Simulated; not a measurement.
## ZrNH$_{3}$Cl$_{4}$: molecular dynamics (part 1 of 3)

System: ZrNH$_{3}$Cl$_{4}$.
Method: RKS B3LYP/def2-SVP.

It belongs to a series of runs on one base structure; here: dynamics from the highest image of the converged band.

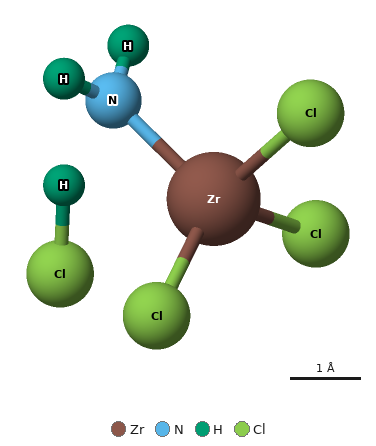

Figure 1. The input geometry (ball-and-stick view, seen at a tilt). Sticks mark near contacts.

## The input
```yaml
crystal:
  periodic: [false, false, false]
  atoms:
    - { symbol: Zr, position_ang: [0.075043, -0.090482, 0.116324] }
    - { symbol: "N", position_ang: [0.072641, -0.07507, 2.198288] }
    - { symbol: H, position_ang: [-0.7778, -0.258122, 2.737393] }
    - { symbol: H, position_ang: [0.644943, 0.583076, 2.733792] }
    - { symbol: Cl, position_ang: [2.191573, 0.36807, -0.80881] }
    - { symbol: Cl, position_ang: [-1.104247, 1.882887, -0.378906] }
    - { symbol: Cl, position_ang: [-1.340006, -1.737842, -0.794611] }
    - { symbol: Cl, position_ang: [1.545621, -2.548057, 1.412851] }
    - { symbol: H, position_ang: [0.94173, -1.536459, 2.105877] }
basis:
  gaussian: { orbitals: def2-SVP }
hamiltonian:
  xc: b3lyp
md:
  timestep: 0.5
  n_steps: 200
  ensemble: nve
  temperature: 100.0
  initial_velocities: maxwell_boltzmann
  seed: 4579
```

Command:
```bash
dft run input.yaml --threads 4 --pin off --max-ram 5120MiB --backend cpu --events-out ev --progress --plain --runs-dir out
```

## The program's output
```
Engine: dft, aarch64-unknown-linux-gnu
Functional definition: B3LYP
  parameter a0 = 0.2
  parameter ax = 0.72
  parameter ac = 0.81
  exchange = (1 - a0 - ax)*slater_x + ax*b88_x + a0*exact_x
  correlation = (1 - ac)*vwn_rpa_c + ac*lyp_c
1360 factors; integrals over basis functions are off by at most 2.3e-4 eV
mean field evaluation 1: about -52895.8055 eV, gradient 5.9e1 eV
mean field evaluation 2: about -52850.9929 eV, gradient 1.4e2 eV
mean field evaluation 4: about -52902.7396 eV, gradient 1.2e1 eV
mean field evaluation 8: about -52903.1812 eV, gradient 4.3e-1 eV
mean field evaluation 16: about -52903.1818 eV, gradient 8.3e-5 eV
mean field -52903.18178910 eV, -1944.1560716849 hartree, gradient 8.3e-5 eV, S^2 0.000000; 0 other end points of the search recorded, 0 dependent functions left out
the calculation of the forces begins
reference -52903.18215252 eV, -1944.1560850401 hartree; 45, 45 occupied and 87, 87 virtual orbitals, 1360 factors
md step     0: t =     0.00 fs  T =   100.0 K  F+E_penalty+E_count = -52903.18178910 eV  E_kin = 0.090482 eV  conserved = -52903.09130710 eV  (29 SCF iters)
these checks for a lower state are left out or cut short: starts, cluster_reference, orbital_swaps, neighbouring_geometries, increment
1360 factors; integrals over basis functions are off by at most 2.3e-4 eV
mean field -52903.18118762 eV, -1944.1560495809 hartree, gradient 1.5e-5 eV, S^2 0.000000; 0 other end points of the search recorded, 0 dependent functions left out
the calculation of the forces begins
reference -52903.18155103 eV, -1944.1560629359 hartree; 45, 45 occupied and 87, 87 virtual orbitals, 1360 factors
md step     1: t =     0.50 fs  T =    99.3 K  F+E_penalty+E_count = -52903.18118762 eV  E_kin = 0.089889 eV  conserved = -52903.09129897 eV  (27 SCF iters)
[... from here on the SCF iterations and repeated set-up lines of each step are left out, up to the last step ...]
md step     2: t =     1.00 fs  T =    97.5 K  F+E_penalty+E_count = -52903.17953466 eV  E_kin = 0.088260 eV  conserved = -52903.09127440 eV  (27 SCF iters)
md step     3: t =     1.50 fs  T =    95.0 K  F+E_penalty+E_count = -52903.17721752 eV  E_kin = 0.085975 eV  conserved = -52903.09124286 eV  (27 SCF iters)
md step     4: t =     2.00 fs  T =    92.3 K  F+E_penalty+E_count = -52903.17473020 eV  E_kin = 0.083513 eV  conserved = -52903.09121700 eV  (26 SCF iters)
md step     5: t =     2.50 fs  T =    89.8 K  F+E_penalty+E_count = -52903.17247913 eV  E_kin = 0.081273 eV  conserved = -52903.09120621 eV  (27 SCF iters)
md step     6: t =     3.00 fs  T =    87.8 K  F+E_penalty+E_count = -52903.17063633 eV  E_kin = 0.079424 eV  conserved = -52903.09121238 eV  (26 SCF iters)
md step     7: t =     3.50 fs  T =    86.1 K  F+E_penalty+E_count = -52903.16911178 eV  E_kin = 0.077883 eV  conserved = -52903.09122873 eV  (26 SCF iters)
md step     8: t =     4.00 fs  T =    84.5 K  F+E_penalty+E_count = -52903.16765641 eV  E_kin = 0.076412 eV  conserved = -52903.09124401 eV  (26 SCF iters)
md step     9: t =     4.50 fs  T =    82.7 K  F+E_penalty+E_count = -52903.16603520 eV  E_kin = 0.074787 eV  conserved = -52903.09124840 eV  (26 SCF iters)
md step    10: t =     5.00 fs  T =    80.6 K  F+E_penalty+E_count = -52903.16417925 eV  E_kin = 0.072941 eV  conserved = -52903.09123821 eV  (26 SCF iters)
md step    11: t =     5.50 fs  T =    78.5 K  F+E_penalty+E_count = -52903.16224539 eV  E_kin = 0.071029 eV  conserved = -52903.09121687 eV  (26 SCF iters)
md step    12: t =     6.00 fs  T =    76.7 K  F+E_penalty+E_count = -52903.16056372 eV  E_kin = 0.069371 eV  conserved = -52903.09119306 eV  (26 SCF iters)
md step    13: t =     6.50 fs  T =    75.5 K  F+E_penalty+E_count = -52903.15950404 eV  E_kin = 0.068327 eV  conserved = -52903.09117698 eV  (27 SCF iters)
md step    14: t =     7.00 fs  T =    75.3 K  F+E_penalty+E_count = -52903.15931919 eV  E_kin = 0.068144 eV  conserved = -52903.09117540 eV  (26 SCF iters)
md step    15: t =     7.50 fs  T =    76.1 K  F+E_penalty+E_count = -52903.16003145 eV  E_kin = 0.068841 eV  conserved = -52903.09119070 eV  (26 SCF iters)
md step    16: t =     8.00 fs  T =    77.6 K  F+E_penalty+E_count = -52903.16139941 eV  E_kin = 0.070181 eV  conserved = -52903.09121868 eV  (26 SCF iters)
md step    17: t =     8.50 fs  T =    79.3 K  F+E_penalty+E_count = -52903.16298373 eV  E_kin = 0.071733 eV  conserved = -52903.09125032 eV  (27 SCF iters)
md step    18: t =     9.00 fs  T =    80.7 K  F+E_penalty+E_count = -52903.16428915 eV  E_kin = 0.073014 eV  conserved = -52903.09127483 eV  (27 SCF iters)
md step    19: t =     9.50 fs  T =    81.4 K  F+E_penalty+E_count = -52903.16493320 eV  E_kin = 0.073649 eV  conserved = -52903.09128379 eV  (27 SCF iters)
md step    20: t =    10.00 fs  T =    81.2 K  F+E_penalty+E_count = -52903.16477595 eV  E_kin = 0.073501 eV  conserved = -52903.09127512 eV  (27 SCF iters)
md step    21: t =    10.50 fs  T =    80.3 K  F+E_penalty+E_count = -52903.16395210 eV  E_kin = 0.072698 eV  conserved = -52903.09125406 eV  (30 SCF iters)
md step    22: t =    11.00 fs  T =    79.1 K  F+E_penalty+E_count = -52903.16278639 eV  E_kin = 0.071555 eV  conserved = -52903.09123168 eV  (26 SCF iters)
md step    23: t =    11.50 fs  T =    77.8 K  F+E_penalty+E_count = -52903.16162423 eV  E_kin = 0.070405 eV  conserved = -52903.09121910 eV  (26 SCF iters)
md step    24: t =    12.00 fs  T =    76.7 K  F+E_penalty+E_count = -52903.16065999 eV  E_kin = 0.069438 eV  conserved = -52903.09122161 eV  (26 SCF iters)
md step    25: t =    12.50 fs  T =    75.8 K  F+E_penalty+E_count = -52903.15985173 eV  E_kin = 0.068615 eV  conserved = -52903.09123710 eV  (26 SCF iters)
md step    26: t =    13.00 fs  T =    74.8 K  F+E_penalty+E_count = -52903.15896112 eV  E_kin = 0.067705 eV  conserved = -52903.09125579 eV  (26 SCF iters)
md step    27: t =    13.50 fs  T =    73.4 K  F+E_penalty+E_count = -52903.15769905 eV  E_kin = 0.066432 eV  conserved = -52903.09126679 eV  (26 SCF iters)
md step    28: t =    14.00 fs  T =    71.4 K  F+E_penalty+E_count = -52903.15589341 eV  E_kin = 0.064630 eV  conserved = -52903.09126317 eV  (26 SCF iters)
md step    29: t =    14.50 fs  T =    68.9 K  F+E_penalty+E_count = -52903.15359832 eV  E_kin = 0.062354 eV  conserved = -52903.09124470 eV  (26 SCF iters)
md step    30: t =    15.00 fs  T =    66.2 K  F+E_penalty+E_count = -52903.15109963 eV  E_kin = 0.059882 eV  conserved = -52903.09121751 eV  (26 SCF iters)
md step    31: t =    15.50 fs  T =    63.7 K  F+E_penalty+E_count = -52903.14882261 eV  E_kin = 0.057632 eV  conserved = -52903.09119060 eV  (26 SCF iters)
md step    32: t =    16.00 fs  T =    61.9 K  F+E_penalty+E_count = -52903.14718818 eV  E_kin = 0.056015 eV  conserved = -52903.09117300 eV  (26 SCF iters)
md step    33: t =    16.50 fs  T =    61.1 K  F+E_penalty+E_count = -52903.14647249 eV  E_kin = 0.055302 eV  conserved = -52903.09117015 eV  (26 SCF iters)
md step    34: t =    17.00 fs  T =    61.4 K  F+E_penalty+E_count = -52903.14672071 eV  E_kin = 0.055538 eV  conserved = -52903.09118242 eV  (26 SCF iters)
md step    35: t =    17.50 fs  T =    62.5 K  F+E_penalty+E_count = -52903.14774154 eV  E_kin = 0.056537 eV  conserved = -52903.09120481 eV  (26 SCF iters)
md step    36: t =    18.00 fs  T =    64.1 K  F+E_penalty+E_count = -52903.14918418 eV  E_kin = 0.057955 eV  conserved = -52903.09122893 eV  (26 SCF iters)
md step    37: t =    18.50 fs  T =    65.7 K  F+E_penalty+E_count = -52903.15067067 eV  E_kin = 0.059425 eV  conserved = -52903.09124574 eV  (26 SCF iters)
md step    38: t =    19.00 fs  T =    67.1 K  F+E_penalty+E_count = -52903.15193636 eV  E_kin = 0.060687 eV  conserved = -52903.09124937 eV  (26 SCF iters)
md step    39: t =    19.50 fs  T =    68.2 K  F+E_penalty+E_count = -52903.15292088 eV  E_kin = 0.061681 eV  conserved = -52903.09123988 eV  (26 SCF iters)
md step    40: t =    20.00 fs  T =    69.1 K  F+E_penalty+E_count = -52903.15376547 eV  E_kin = 0.062542 eV  conserved = -52903.09122395 eV  (26 SCF iters)
md step    41: t =    20.50 fs  T =    70.2 K  F+E_penalty+E_count = -52903.15470909 eV  E_kin = 0.063497 eV  conserved = -52903.09121209 eV  (26 SCF iters)
md step    42: t =    21.00 fs  T =    71.5 K  F+E_penalty+E_count = -52903.15592739 eV  E_kin = 0.064714 eV  conserved = -52903.09121343 eV  (26 SCF iters)
md step    43: t =    21.50 fs  T =    73.1 K  F+E_penalty+E_count = -52903.15739504 eV  E_kin = 0.066165 eV  conserved = -52903.09123038 eV  (26 SCF iters)
md step    44: t =    22.00 fs  T =    74.7 K  F+E_penalty+E_count = -52903.15884866 eV  E_kin = 0.067591 eV  conserved = -52903.09125726 eV  (26 SCF iters)
md step    45: t =    22.50 fs  T =    75.8 K  F+E_penalty+E_count = -52903.15987504 eV  E_kin = 0.068592 eV  conserved = -52903.09128286 eV  (30 SCF iters)
md step    46: t =    23.00 fs  T =    76.0 K  F+E_penalty+E_count = -52903.16008356 eV  E_kin = 0.068788 eV  conserved = -52903.09129604 eV  (26 SCF iters)
md step    47: t =    23.50 fs  T =    75.1 K  F+E_penalty+E_count = -52903.15927733 eV  E_kin = 0.067986 eV  conserved = -52903.09129095 eV  (26 SCF iters)
md step    48: t =    24.00 fs  T =    73.2 K  F+E_penalty+E_count = -52903.15754410 eV  E_kin = 0.066275 eV  conserved = -52903.09126910 eV  (26 SCF iters)
md step    49: t =    24.50 fs  T =    70.7 K  F+E_penalty+E_count = -52903.15523235 eV  E_kin = 0.063994 eV  conserved = -52903.09123833 eV  (26 SCF iters)
md step    50: t =    25.00 fs  T =    68.1 K  F+E_penalty+E_count = -52903.15283002 eV  E_kin = 0.061620 eV  conserved = -52903.09120966 eV  (26 SCF iters)
md step    51: t =    25.50 fs  T =    65.9 K  F+E_penalty+E_count = -52903.15079731 eV  E_kin = 0.059606 eV  conserved = -52903.09119138 eV  (26 SCF iters)
md step    52: t =    26.00 fs  T =    64.4 K  F+E_penalty+E_count = -52903.14942340 eV  E_kin = 0.058235 eV  conserved = -52903.09118867 eV  (26 SCF iters)
md step    53: t =    26.50 fs  T =    63.6 K  F+E_penalty+E_count = -52903.14874957 eV  E_kin = 0.057549 eV  conserved = -52903.09120067 eV  (26 SCF iters)
md step    54: t =    27.00 fs  T =    63.4 K  F+E_penalty+E_count = -52903.14858788 eV  E_kin = 0.057367 eV  conserved = -52903.09122055 eV  (26 SCF iters)
md step    55: t =    27.50 fs  T =    63.4 K  F+E_penalty+E_count = -52903.14862789 eV  E_kin = 0.057389 eV  conserved = -52903.09123856 eV  (26 SCF iters)
md step    56: t =    28.00 fs  T =    63.4 K  F+E_penalty+E_count = -52903.14858997 eV  E_kin = 0.057344 eV  conserved = -52903.09124573 eV  (26 SCF iters)
md step    57: t =    28.50 fs  T =    63.1 K  F+E_penalty+E_count = -52903.14836477 eV  E_kin = 0.057127 eV  conserved = -52903.09123800 eV  (26 SCF iters)
md step    58: t =    29.00 fs  T =    62.8 K  F+E_penalty+E_count = -52903.14807470 eV  E_kin = 0.056856 eV  conserved = -52903.09121874 eV  (26 SCF iters)
md step    59: t =    29.50 fs  T =    62.8 K  F+E_penalty+E_count = -52903.14801942 eV  E_kin = 0.056822 eV  conserved = -52903.09119788 eV  (26 SCF iters)
md step    60: t =    30.00 fs  T =    63.4 K  F+E_penalty+E_count = -52903.14851992 eV  E_kin = 0.057332 eV  conserved = -52903.09118771 eV  (26 SCF iters)
md step    61: t =    30.50 fs  T =    64.7 K  F+E_penalty+E_count = -52903.14973115 eV  E_kin = 0.058535 eV  conserved = -52903.09119595 eV  (26 SCF iters)
md step    62: t =    31.00 fs  T =    66.6 K  F+E_penalty+E_count = -52903.15152216 eV  E_kin = 0.060301 eV  conserved = -52903.09122164 eV  (26 SCF iters)
md step    63: t =    31.50 fs  T =    68.8 K  F+E_penalty+E_count = -52903.15349104 eV  E_kin = 0.062236 eV  conserved = -52903.09125529 eV  (26 SCF iters)
md step    64: t =    32.00 fs  T =    70.5 K  F+E_penalty+E_count = -52903.15511104 eV  E_kin = 0.063827 eV  conserved = -52903.09128354 eV  (26 SCF iters)
md step    65: t =    32.50 fs  T =    71.4 K  F+E_penalty+E_count = -52903.15593467 eV  E_kin = 0.064639 eV  conserved = -52903.09129592 eV  (26 SCF iters)
md step    66: t =    33.00 fs  T =    71.2 K  F+E_penalty+E_count = -52903.15575630 eV  E_kin = 0.064467 eV  conserved = -52903.09128962 eV  (26 SCF iters)
md step    67: t =    33.50 fs  T =    70.1 K  F+E_penalty+E_count = -52903.15466356 eV  E_kin = 0.063395 eV  conserved = -52903.09126857 eV  (26 SCF iters)
md step    68: t =    34.00 fs  T =    68.2 K  F+E_penalty+E_count = -52903.15297320 eV  E_kin = 0.061731 eV  conserved = -52903.09124262 eV  (26 SCF iters)
md step    69: t =    34.50 fs  T =    66.2 K  F+E_penalty+E_count = -52903.15108641 eV  E_kin = 0.059865 eV  conserved = -52903.09122140 eV  (30 SCF iters)
md step    70: t =    35.00 fs  T =    64.2 K  F+E_penalty+E_count = -52903.14933466 eV  E_kin = 0.058123 eV  conserved = -52903.09121183 eV  (26 SCF iters)
md step    71: t =    35.50 fs  T =    62.6 K  F+E_penalty+E_count = -52903.14786995 eV  E_kin = 0.056654 eV  conserved = -52903.09121567 eV  (26 SCF iters)
md step    72: t =    36.00 fs  T =    61.2 K  F+E_penalty+E_count = -52903.14663562 eV  E_kin = 0.055406 eV  conserved = -52903.09122960 eV  (26 SCF iters)
md step    73: t =    36.50 fs  T =    59.9 K  F+E_penalty+E_count = -52903.14542128 eV  E_kin = 0.054175 eV  conserved = -52903.09124586 eV  (26 SCF iters)
md step    74: t =    37.00 fs  T =    58.3 K  F+E_penalty+E_count = -52903.14398147 eV  E_kin = 0.052726 eV  conserved = -52903.09125548 eV  (26 SCF iters)
md step    75: t =    37.50 fs  T =    56.3 K  F+E_penalty+E_count = -52903.14217334 eV  E_kin = 0.050921 eV  conserved = -52903.09125200 eV  (26 SCF iters)
md step    76: t =    38.00 fs  T =    54.0 K  F+E_penalty+E_count = -52903.14005846 eV  E_kin = 0.048824 eV  conserved = -52903.09123406 eV  (26 SCF iters)
md step    77: t =    38.50 fs  T =    51.6 K  F+E_penalty+E_count = -52903.13792223 eV  E_kin = 0.046715 eV  conserved = -52903.09120694 eV  (26 SCF iters)
md step    78: t =    39.00 fs  T =    49.7 K  F+E_penalty+E_count = -52903.13618983 eV  E_kin = 0.045009 eV  conserved = -52903.09118108 eV  (26 SCF iters)
md step    79: t =    39.50 fs  T =    48.7 K  F+E_penalty+E_count = -52903.13526377 eV  E_kin = 0.044096 eV  conserved = -52903.09116763 eV  (25 SCF iters)
md step    80: t =    40.00 fs  T =    48.8 K  F+E_penalty+E_count = -52903.13535221 eV  E_kin = 0.044179 eV  conserved = -52903.09117302 eV  (27 SCF iters)
md step    81: t =    40.50 fs  T =    49.9 K  F+E_penalty+E_count = -52903.13637078 eV  E_kin = 0.045175 eV  conserved = -52903.09119554 eV  (25 SCF iters)
md step    82: t =    41.00 fs  T =    51.7 K  F+E_penalty+E_count = -52903.13796936 eV  E_kin = 0.046743 eV  conserved = -52903.09122618 eV  (26 SCF iters)
md step    83: t =    41.50 fs  T =    53.5 K  F+E_penalty+E_count = -52903.13967105 eV  E_kin = 0.048418 eV  conserved = -52903.09125312 eV  (26 SCF iters)
md step    84: t =    42.00 fs  T =    55.0 K  F+E_penalty+E_count = -52903.14105434 eV  E_kin = 0.049787 eV  conserved = -52903.09126740 eV  (26 SCF iters)
md step    85: t =    42.50 fs  T =    56.0 K  F+E_penalty+E_count = -52903.14189323 eV  E_kin = 0.050627 eV  conserved = -52903.09126639 eV  (26 SCF iters)
md step    86: t =    43.00 fs  T =    56.3 K  F+E_penalty+E_count = -52903.14219966 eV  E_kin = 0.050946 eV  conserved = -52903.09125400 eV  (26 SCF iters)
md step    87: t =    43.50 fs  T =    56.3 K  F+E_penalty+E_count = -52903.14216378 eV  E_kin = 0.050926 eV  conserved = -52903.09123819 eV  (26 SCF iters)
md step    88: t =    44.00 fs  T =    56.1 K  F+E_penalty+E_count = -52903.14203082 eV  E_kin = 0.050804 eV  conserved = -52903.09122719 eV  (26 SCF iters)
md step    89: t =    44.50 fs  T =    56.1 K  F+E_penalty+E_count = -52903.14197160 eV  E_kin = 0.050745 eV  conserved = -52903.09122640 eV  (25 SCF iters)
md step    90: t =    45.00 fs  T =    56.1 K  F+E_penalty+E_count = -52903.14199763 eV  E_kin = 0.050761 eV  conserved = -52903.09123650 eV  (26 SCF iters)
md step    91: t =    45.50 fs  T =    56.0 K  F+E_penalty+E_count = -52903.14195025 eV  E_kin = 0.050697 eV  conserved = -52903.09125335 eV  (26 SCF iters)
md step    92: t =    46.00 fs  T =    55.6 K  F+E_penalty+E_count = -52903.14156661 eV  E_kin = 0.050297 eV  conserved = -52903.09126934 eV  (26 SCF iters)
md step    93: t =    46.50 fs  T =    54.5 K  F+E_penalty+E_count = -52903.14059975 eV  E_kin = 0.049324 eV  conserved = -52903.09127609 eV  (30 SCF iters)
md step    94: t =    47.00 fs  T =    52.7 K  F+E_penalty+E_count = -52903.13894973 eV  E_kin = 0.047682 eV  conserved = -52903.09126763 eV  (26 SCF iters)
md step    95: t =    47.50 fs  T =    50.3 K  F+E_penalty+E_count = -52903.13675316 eV  E_kin = 0.045509 eV  conserved = -52903.09124420 eV  (26 SCF iters)
md step    96: t =    48.00 fs  T =    47.7 K  F+E_penalty+E_count = -52903.13438163 eV  E_kin = 0.043169 eV  conserved = -52903.09121226 eV  (26 SCF iters)
md step    97: t =    48.50 fs  T =    45.5 K  F+E_penalty+E_count = -52903.13233608 eV  E_kin = 0.041153 eV  conserved = -52903.09118340 eV  (25 SCF iters)
md step    98: t =    49.00 fs  T =    44.1 K  F+E_penalty+E_count = -52903.13106665 eV  E_kin = 0.039898 eV  conserved = -52903.09116899 eV  (25 SCF iters)
md step    99: t =    49.50 fs  T =    43.8 K  F+E_penalty+E_count = -52903.13079734 eV  E_kin = 0.039623 eV  conserved = -52903.09117457 eV  (25 SCF iters)
md step   100: t =    50.00 fs  T =    44.5 K  F+E_penalty+E_count = -52903.13144246 eV  E_kin = 0.040246 eV  conserved = -52903.09119678 eV  (25 SCF iters)
md step   101: t =    50.50 fs  T =    45.8 K  F+E_penalty+E_count = -52903.13266016 eV  E_kin = 0.041436 eV  conserved = -52903.09122458 eV  (25 SCF iters)
md step   102: t =    51.00 fs  T =    47.3 K  F+E_penalty+E_count = -52903.13401742 eV  E_kin = 0.042772 eV  conserved = -52903.09124557 eV  (26 SCF iters)
md step   103: t =    51.50 fs  T =    48.5 K  F+E_penalty+E_count = -52903.13517995 eV  E_kin = 0.043927 eV  conserved = -52903.09125260 eV  (26 SCF iters)
md step   104: t =    52.00 fs  T =    49.5 K  F+E_penalty+E_count = -52903.13603303 eV  E_kin = 0.044788 eV  conserved = -52903.09124497 eV  (26 SCF iters)
md step   105: t =    52.50 fs  T =    50.2 K  F+E_penalty+E_count = -52903.13669076 eV  E_kin = 0.045462 eV  conserved = -52903.09122891 eV  (26 SCF iters)
md step   106: t =    53.00 fs  T =    51.0 K  F+E_penalty+E_count = -52903.13740115 eV  E_kin = 0.046188 eV  conserved = -52903.09121351 eV  (26 SCF iters)
md step   107: t =    53.50 fs  T =    52.2 K  F+E_penalty+E_count = -52903.13840439 eV  E_kin = 0.047198 eV  conserved = -52903.09120670 eV  (26 SCF iters)
md step   108: t =    54.00 fs  T =    53.7 K  F+E_penalty+E_count = -52903.13980763 eV  E_kin = 0.048595 eV  conserved = -52903.09121235 eV  (25 SCF iters)
```

Cost: the B3LYP/def2-SVP dynamics run behind this (9 atoms in its input) took 12 min of wall time on 4 threads of Arm Neoverse V1, with a peak memory of 0.39 GiB. The host was shared with other jobs. The program was a development build.
